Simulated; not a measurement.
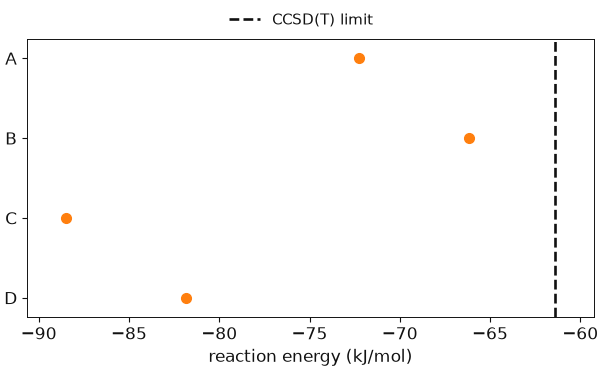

Electronic reaction energy of CH₃BF₂S (CSB(F)F) + H₂O (O) → BHOF₂ (OB(F)F) + CH₄S (CS) (SMILES in brackets) at several levels (functionals in def2-TZVPP unless a basis is named), isolated molecules at PBE0-D4 triple-zeta geometries, minima by their frequencies, no zero-point or thermal terms. The line is frozen-core CCSD(T) at the basis limit (MP2 extrapolated from triple and quadruple zeta, plus CCSD(T) less MP2 in a smaller set). The distance of CCSD(T)/def2-TZVPP and MP2/def2-SVP to the limit includes basis error. The limit lies 4.8 kJ/mol from CCSD(T)/def2-TZVPP, so the line itself is uncertain by a part of that.

The letters stand for BHLYP-D4, CCSD(T)/def2-TZVPP, HF/def2-QZVPP and MP2/def2-SVP. Which is which?

Answer. A: BHLYP-D4 (−72.3 kJ/mol); B: CCSD(T)/def2-TZVPP (−66.2 kJ/mol); C: HF/def2-QZVPP (−88.5 kJ/mol); D: MP2/def2-SVP (−81.8 kJ/mol).

Note: one conformer of each flexible molecule.
